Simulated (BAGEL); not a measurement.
# One shape, several levels: doublet [SiPH5O2]+

We compute a comparison of 4 runs (UHF/STO-3G, UHF/3-21G, ROHF/6-31G*, ROHF/def2-SVP) of doublet [SiPH5O2]+. 

Program for the calculation: BAGEL 1.2.2.

1 further run of the same task is left out (it didn't finish).

## (1) Starting point

[SiPH5O2]+ has 9 atoms, charge +1, and is taken as a doublet. As SMILES of the parent species, `O[SiH](O)P`. The coordinates come from a GFN2-xTB relaxation. This is one conformer, not always the lowest. That shape belongs to the parent species and isn't relaxed for this state.

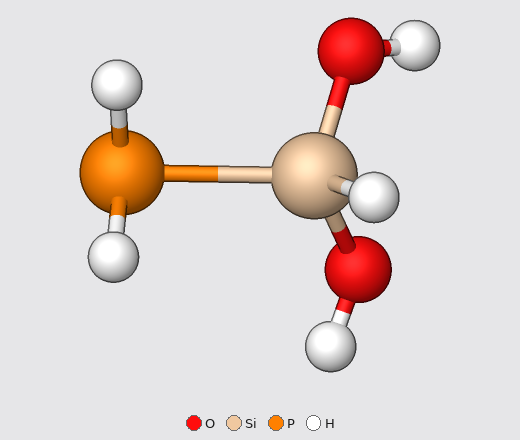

Viewed from a chosen angle; oxygen red, silicon light orange, phosphorus orange, hydrogen white.

## (2) A single-point energy at UHF/STO-3G (density fitting with qzvpp-jkfit) (run 1)

input.json

```json
{ "bagel": [

{
  "title": "molecule",
  "basis": "sto-3g",
  "df_basis": "qzvpp-jkfit",
  "angstrom": true,
  "geometry": [
    { "atom": "O", "xyz": [      -0.598440,       0.732470,      -1.513690 ] },
    { "atom": "Si", "xyz": [       0.207740,       0.343260,      -0.166420 ] },
    { "atom": "O", "xyz": [       1.601890,      -0.349340,      -0.656660 ] },
    { "atom": "P", "xyz": [      -1.084670,      -1.145630,       0.891320 ] },
    { "atom": "H", "xyz": [      -0.114980,       0.885170,      -2.321200 ] },
    { "atom": "H", "xyz": [       0.531970,       1.560420,       0.580470 ] },
    { "atom": "H", "xyz": [       2.142750,      -0.850900,      -0.055190 ] },
    { "atom": "H", "xyz": [      -2.132590,      -0.271040,       1.092610 ] },
    { "atom": "H", "xyz": [      -0.553670,      -0.904410,       2.148760 ] }
  ]
},

{
  "title": "uhf",
  "charge": 1,
  "nopen": 1
},

{
  "title": "print",
  "file": "orbitals.molden",
  "orbitals": true
}

]}
```

Launch:

```sh
$ BAGEL_NUM_THREADS=1 BAGEL input.json > input.out
```

The program printed:

```text
* using 1 threads per process

  ===============================================================
  ===============================================================

  *** Geometry ***

  { "atom" : "O", "xyz" : [     -1.130888,      1.384168,     -2.860460 ] },
  { "atom" : "Si", "xyz" : [      0.392572,      0.648667,     -0.314488 ] },
  { "atom" : "O", "xyz" : [      3.027133,     -0.660157,     -1.240908 ] },
  { "atom" : "P", "xyz" : [     -2.049729,     -2.164927,      1.684351 ] },
  { "atom" : "H", "xyz" : [     -0.217281,      1.672729,     -4.386432 ] },
  { "atom" : "H", "xyz" : [      1.005278,      2.948766,      1.096929 ] },
  { "atom" : "H", "xyz" : [      4.049211,     -1.607968,     -0.104294 ] },
  { "atom" : "H", "xyz" : [     -4.030011,     -0.512191,      2.064734 ] },
  { "atom" : "H", "xyz" : [     -1.046285,     -1.709087,      4.060568 ] },

  Number of auxiliary basis functions:      500

  Since a DF basis is specified, we compute 2- and 3-index integrals:
    o Being stored without compression. Storage requirement is 0.004 GB

  Number of basis functions:       33
  Number of electrons      :       50

    * METHOD: MOLECULE                             0.24

  *** Open-shell HF ***

  === Nuclear Repulsion ===
   232.6771551075

      * DIIS with orbital gradients will be used.

  === UHF iteration (sto-3g) ===
      0       -772.78811803          0.03253995           0.06
      1       -772.88951450          0.01014254           0.05
      2       -772.90061343          0.00356056           0.05
      3       -772.90238671          0.00116472           0.05
      4       -772.90343614          0.00060894           0.05
      5       -772.90382639          0.00037449           0.05
      6       -772.90404432          0.00019760           0.05
      7       -772.90410661          0.00010534           0.05
      8       -772.90412900          0.00002029           0.05
      9       -772.90413002          0.00000791           0.05
     10       -772.90413031          0.00000296           0.05
     11       -772.90413037          0.00000170           0.06
     12       -772.90413039          0.00000075           0.06
     13       -772.90413039          0.00000039           0.06
     14       -772.90413039          0.00000024           0.06
     15       -772.90413039          0.00000007           0.06
     16       -772.90413039          0.00000002           0.06
     17       -772.90413039          0.00000001           0.06
    * SCF iteration converged.

    * S^2 (UHF) is 0.7602

    * Permanent dipole moment:
           (    0.572302,     0.862397,    -1.754596) a.u.

    * METHOD: UHF                                  1.11

    * METHOD: PRINT                                0.00

  ===============================================================
```

Run time: 1.6 s. Hardware: 1 thread of Intel Xeon Platinum 8259CL at 2.50GHz (Skylake/Cascade Lake), shared host; peak memory 0.08 GiB.

## (3) The energy at UHF/3-21G (density fitting with qzvpp-jkfit) (run 2)

hf.json

```json
{ "bagel": [

{
  "title": "molecule",
  "basis": "3-21g",
  "df_basis": "qzvpp-jkfit",
  "angstrom": "true",
  "geometry": [
    { "atom": "O", "xyz": [   -0.598440,    0.732470,   -1.513690 ] },
    { "atom": "Si", "xyz": [    0.207740,    0.343260,   -0.166420 ] },
    { "atom": "O", "xyz": [    1.601890,   -0.349340,   -0.656660 ] },
    { "atom": "P", "xyz": [   -1.084670,   -1.145630,    0.891320 ] },
    { "atom": "H", "xyz": [   -0.114980,    0.885170,   -2.321200 ] },
    { "atom": "H", "xyz": [    0.531970,    1.560420,    0.580470 ] },
    { "atom": "H", "xyz": [    2.142750,   -0.850900,   -0.055190 ] },
    { "atom": "H", "xyz": [   -2.132590,   -0.271040,    1.092610 ] },
    { "atom": "H", "xyz": [   -0.553670,   -0.904410,    2.148760 ] }
  ]
},
{ "title": "uhf", "charge": 1, "nopen": 1 },
{ "title": "print", "file": "orbitals.molden", "orbitals": "true" }

]}
```

Launch:

```sh
$ BAGEL_NUM_THREADS=1 BAGEL hf.json > hf.out
```

The program printed:

```text
* using 1 threads per process

  ===============================================================
  ===============================================================

  *** Geometry ***

  { "atom" : "O", "xyz" : [     -1.130888,      1.384168,     -2.860460 ] },
  { "atom" : "Si", "xyz" : [      0.392572,      0.648667,     -0.314488 ] },
  { "atom" : "O", "xyz" : [      3.027133,     -0.660157,     -1.240908 ] },
  { "atom" : "P", "xyz" : [     -2.049729,     -2.164927,      1.684351 ] },
  { "atom" : "H", "xyz" : [     -0.217281,      1.672729,     -4.386432 ] },
  { "atom" : "H", "xyz" : [      1.005278,      2.948766,      1.096929 ] },
  { "atom" : "H", "xyz" : [      4.049211,     -1.607968,     -0.104294 ] },
  { "atom" : "H", "xyz" : [     -4.030011,     -0.512191,      2.064734 ] },
  { "atom" : "H", "xyz" : [     -1.046285,     -1.709087,      4.060568 ] },

  Number of auxiliary basis functions:      500

  Since a DF basis is specified, we compute 2- and 3-index integrals:
    o Being stored without compression. Storage requirement is 0.012 GB

  Number of basis functions:       54
  Number of electrons      :       50

    * METHOD: MOLECULE                             0.25

  *** Open-shell HF ***

  === Nuclear Repulsion ===
   232.6771551075

      * DIIS with orbital gradients will be used.

  === UHF iteration (3-21g) ===
      0       -777.71124785          0.05750791           0.10
      1       -777.86143566          0.03500726           0.09
      2       -777.90375556          0.02209673           0.10
      3       -777.92697308          0.00145538           0.09
      4       -777.92819163          0.00076638           0.10
      5       -777.92875142          0.00051189           0.10
      6       -777.92906129          0.00030503           0.09
      7       -777.92919840          0.00014589           0.09
      8       -777.92923306          0.00005314           0.10
      9       -777.92923695          0.00001686           0.09
     10       -777.92923746          0.00000842           0.09
     11       -777.92923766          0.00000400           0.09
     12       -777.92923775          0.00000224           0.10
     13       -777.92923779          0.00000118           0.10
     14       -777.92923780          0.00000062           0.09
     15       -777.92923780          0.00000032           0.09
     16       -777.92923780          0.00000016           0.11
     17       -777.92923780          0.00000009           0.10
     18       -777.92923780          0.00000005           0.09
     19       -777.92923780          0.00000003           0.09
     20       -777.92923780          0.00000002           0.09
     21       -777.92923780          0.00000001           0.09
     22       -777.92923780          0.00000001           0.09
    * SCF iteration converged.

    * S^2 (UHF) is 0.7604

    * Permanent dipole moment:
           (    0.429964,     0.903416,    -1.937768) a.u.

    * METHOD: UHF                                  2.33

    * METHOD: PRINT                                0.01

  ===============================================================
```

Run time: 2.8 s. Hardware: 1 thread of Intel Xeon Platinum 8259CL at 2.50GHz (Skylake/Cascade Lake), shared host; peak memory 0.09 GiB.

Run 3 isn't shown in full; the table further down has it.

## (4) A single-point energy at ROHF/def2-SVP (density fitting with qzvpp-jkfit) (run 4)

input.json

```json
{ "bagel": [

{
  "title": "molecule",
  "basis": "svp",
  "df_basis": "qzvpp-jkfit",
  "angstrom": "true",
  "geometry": [
    { "atom": "O", "xyz": [   -0.598440,    0.732470,   -1.513690 ] },
    { "atom": "Si", "xyz": [    0.207740,    0.343260,   -0.166420 ] },
    { "atom": "O", "xyz": [    1.601890,   -0.349340,   -0.656660 ] },
    { "atom": "P", "xyz": [   -1.084670,   -1.145630,    0.891320 ] },
    { "atom": "H", "xyz": [   -0.114980,    0.885170,   -2.321200 ] },
    { "atom": "H", "xyz": [    0.531970,    1.560420,    0.580470 ] },
    { "atom": "H", "xyz": [    2.142750,   -0.850900,   -0.055190 ] },
    { "atom": "H", "xyz": [   -2.132590,   -0.271040,    1.092610 ] },
    { "atom": "H", "xyz": [   -0.553670,   -0.904410,    2.148760 ] }
  ]
},
{ "title": "rohf", "charge": 1, "nopen": 1 },
{ "title": "print", "file": "orbitals.molden", "orbitals": "true" }

]}
```

Launch:

```sh
$ BAGEL_NUM_THREADS=1 BAGEL input.json > input.out
```

The program printed:

```text
* using 1 threads per process

  ===============================================================
  ===============================================================

  *** Geometry ***

  { "atom" : "O", "xyz" : [     -1.130888,      1.384168,     -2.860460 ] },
  { "atom" : "Si", "xyz" : [      0.392572,      0.648667,     -0.314488 ] },
  { "atom" : "O", "xyz" : [      3.027133,     -0.660157,     -1.240908 ] },
  { "atom" : "P", "xyz" : [     -2.049729,     -2.164927,      1.684351 ] },
  { "atom" : "H", "xyz" : [     -0.217281,      1.672729,     -4.386432 ] },
  { "atom" : "H", "xyz" : [      1.005278,      2.948766,      1.096929 ] },
  { "atom" : "H", "xyz" : [      4.049211,     -1.607968,     -0.104294 ] },
  { "atom" : "H", "xyz" : [     -4.030011,     -0.512191,      2.064734 ] },
  { "atom" : "H", "xyz" : [     -1.046285,     -1.709087,      4.060568 ] },

  Number of auxiliary basis functions:      500

  Since a DF basis is specified, we compute 2- and 3-index integrals:
    o Being stored without compression. Storage requirement is 0.032 GB

  Number of basis functions:       89
  Number of electrons      :       50

    * METHOD: MOLECULE                             0.34

  *** Open-shell HF ***

  === Nuclear Repulsion ===
   232.6771551075

      * DIIS with orbital gradients will be used.

  === ROHF iteration (svp) ===
      0       -781.43759802          0.04413425           0.19
      1       -781.63124407          0.02956054           0.18
      2       -781.70148758          0.01901141           0.21
      3       -781.74937858          0.00127520           0.18
      4       -781.75052795          0.00058901           0.18
      5       -781.75099438          0.00038322           0.18
      6       -781.75123123          0.00024047           0.18
      7       -781.75136575          0.00013809           0.18
      8       -781.75142917          0.00006762           0.19
      9       -781.75145975          0.00002674           0.19
     10       -781.75147265          0.00000914           0.20
     11       -781.75147702          0.00000374           0.17
     12       -781.75147746          0.00000162           0.17
     13       -781.75147764          0.00000090           0.17
     14       -781.75147768          0.00000051           0.17
     15       -781.75147770          0.00000029           0.17
     16       -781.75147774          0.00000018           0.17
     17       -781.75147776          0.00000010           0.17
     18       -781.75147779          0.00000005           0.17
     19       -781.75147780          0.00000002           0.17
     20       -781.75147781          0.00000001           0.17
    * SCF iteration converged.

    * S^2 (ROHF) is 0.7500

    * Permanent dipole moment:
           (    0.592523,     1.039562,    -1.754136) a.u.

    * METHOD: ROHF                                 3.98

    * METHOD: PRINT                                0.02

  ===============================================================
```

It took 4.8 s on 1 thread of Intel Xeon Platinum 8259CL at 2.50GHz (Skylake/Cascade Lake), shared host; peak memory 0.13 GiB.

## (5) The series

```
run                                                                level  energy (Eh)   ⟨S²⟩  wall time
  1                        UHF/STO-3G (density fitting with qzvpp-jkfit)  -772.904130  0.760      1.6 s
  2                         UHF/3-21G (density fitting with qzvpp-jkfit)  -777.929238  0.760      2.8 s
  3  ROHF/6-31G* (density fitting with qzvpp-jkfit, spherical functions)  -782.023309  0.750      3.9 s
  4                     ROHF/def2-SVP (density fitting with qzvpp-jkfit)  -781.751478  0.750      4.8 s
```

## (6) Summary of results

| quantity | value |
| --- | --- |
| run 4: total energy | -781.75148 Eh |
| run 4: ⟨S²⟩ | 0.750 |

**Reading.** In run 1 the basis is minimal, so the values are rough. All runs together took 13 s, the longest 4.8 s.
